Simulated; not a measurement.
Consider MoS2/MoS2/MoS2 (multilayer of trigonal-prismatic sheets).

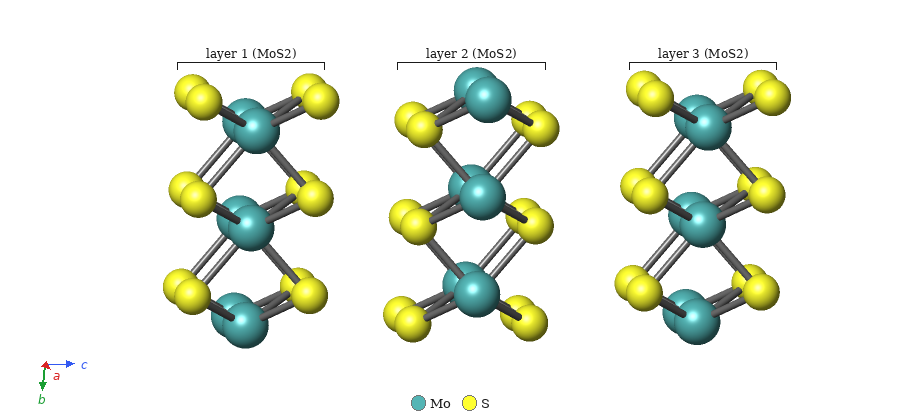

The structure (molybdenum teal, sulfur yellow). 2×3×1 cells are drawn.

The cell holds 9 atoms: 3 Mo and 6 S. Cell: a = 3.151 Å, b = 3.151 Å, c = 53.700 Å, α = 90.0°, β = 90.0°, γ = 120.0°. Regions: layer 1 (MoS2), 3 atoms (1 Mo and 2 S); layer 2 (MoS2), 3 atoms (1 Mo and 2 S); layer 3 (MoS2), 3 atoms (1 Mo and 2 S). Vacuum lies along c.

```xyz
9
Lattice="3.1509 0.0000 0.0000 -1.5755 2.7288 0.0000 0.0000 0.0000 53.7000" Properties=species:S:1:pos:R:3
Mo    0.0000    1.8192   20.7976
S     1.5755    0.9096   22.3636
S     1.5755    0.9096   19.2298
Mo    1.5755    0.9096   26.8500
S     0.0000    1.8192   28.4153
S     0.0000    1.8192   25.2847
Mo    0.0000    1.8192   32.9024
S     1.5755    0.9096   34.4702
S     1.5755    0.9096   31.3364
```

The structure was relaxed with PBE-D3(BJ). The runs that relaxed it are not among those shown. PAW set soft_2, made with PBE.

Gaps computed with an electronic-structure code without a self-energy: PBE 1.01 eV.

Q: What gap should G0W0 on PBE give (9×9×1 mesh, 614 empty bands, screening to 70 eV, default PAW files)?

About 1.46 eV: on its mesh the run moves the gap from 1.08 eV by +0.45 eV, and the mesh misses the edges by 0.08 eV. Bands and cutoff are finite, so the gap is not at the basis limit. The miss can reach some tenths of an eV and take either sign; the mesh is an error of its own. The mesh in the plane is coarse for a sheet; gap and any exciton binding can still move on denser ones. The many-body steps are scalar-relativistic: spin-orbit coupling is not in them.

Run times and hardware (PBE, MoS2, 9 atoms, k-mesh 9×9×1, cutoff 420 eV), all on 1 × NVIDIA H100 80GB HBM3 (shared by up to 6 runs) with 3 threads of AMD EPYC 7R13 (Zen 3), shared host:

| run | empty bands | screening cutoff | frequencies | wall time |
| --- | --- | --- | --- | --- |
| SCF and bands | – | – | – | 11 s |
| G0W0 | 614 | 70 eV | contour deformation | 5 min |

[Paths, hosts, dates, memory and timing lines, banners, echoed tables and standing remarks are left out of the program output.]

[Logs are printed without paths, hosts, clocks, repeated set-up lines and the standing remarks that a program may print on its own settings, such as how far it seeks lower states.]

[Runs of the session that timed out or met a known fault of the program may be left out.]

[Cells called generated may have been cut or substituted from an entry of the Crystallography Open Database or the Materials Project.]

[Hosts, paths, dates, database ids (printed as entryN), source tags and the programs' standing remarks are cut or masked in the printed files.]
